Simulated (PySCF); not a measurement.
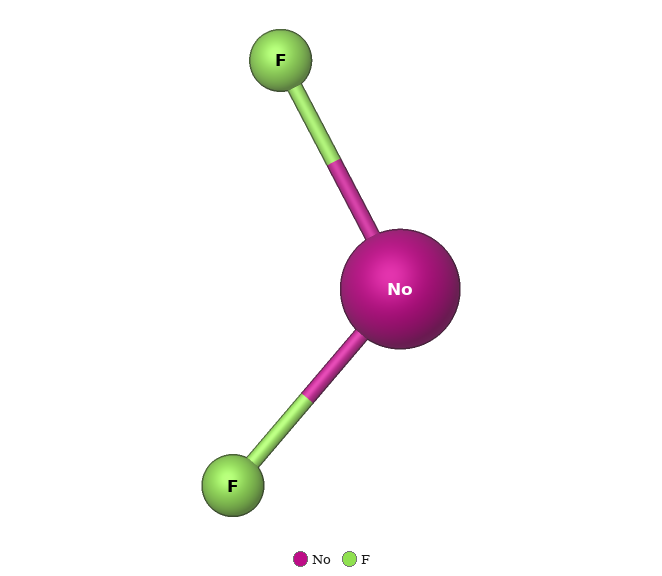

All atoms lie in one plane, which faces the viewer. The species is neutral and a spin singlet. Computed geometry: PBE0/RSC97/def2-SVP with core potentials optimisation.

**List the symmetry elements and name the point group.**

It has 1 C2 axis and 2 mirror planes, so the point group is C2v. The group has 4 operations. The geometry is achiral, and symmetry allows a dipole moment.

Cost: the run behind this (3 atoms in its input) took 31 s on 4 threads (processor not recorded).
